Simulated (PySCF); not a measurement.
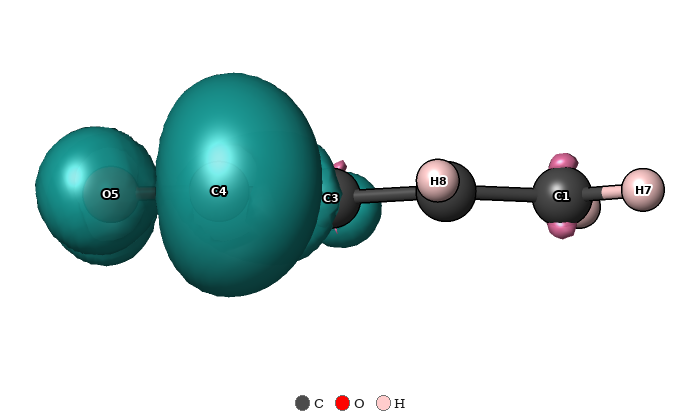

*C4H4O (SMILES [CH2][CH-]C=C=O) (charge −1, doublet). Isosurfaces of the spin density at +0.02 (teal) and −0.02 e/Å³ (pink), seen from one side.*

Geometry: PBE0-D3(BJ)/ma-def2-SVP.

Level of theory: DFT single point, gas phase, functional wB97X (PySCF 2.14.0, density-fitted response routines).

```
atom    x (Å)    y (Å)    z (Å)
   C  -1.5756   0.4851  -0.3943
   C  -0.4284   0.2521   0.3075
   C   0.7994  -0.3227  -0.1306
   C   1.8898  -0.5007   0.7098
   O   3.0181  -0.9539   0.5946
   H  -1.6646   0.2274  -1.4560
   H  -2.4489   0.9387   0.0832
   H  -0.4272   0.5416   1.3693
   H   0.8944  -0.6446  -1.1834
```

Q: Describe the spin distribution.

A: The unpaired spin (1 electron) lies mostly on C4 (about 0.6), O5 (about 0.3) and C3 (about 0.1), in electrons by Hirshfeld's partition.

Timing: the PySCF run behind this (9 atoms in its input) needed 38 s of wall time on one thread of Arm Neoverse N1, with a peak memory of 0.75 GiB. The host was shared, so the time is rough.
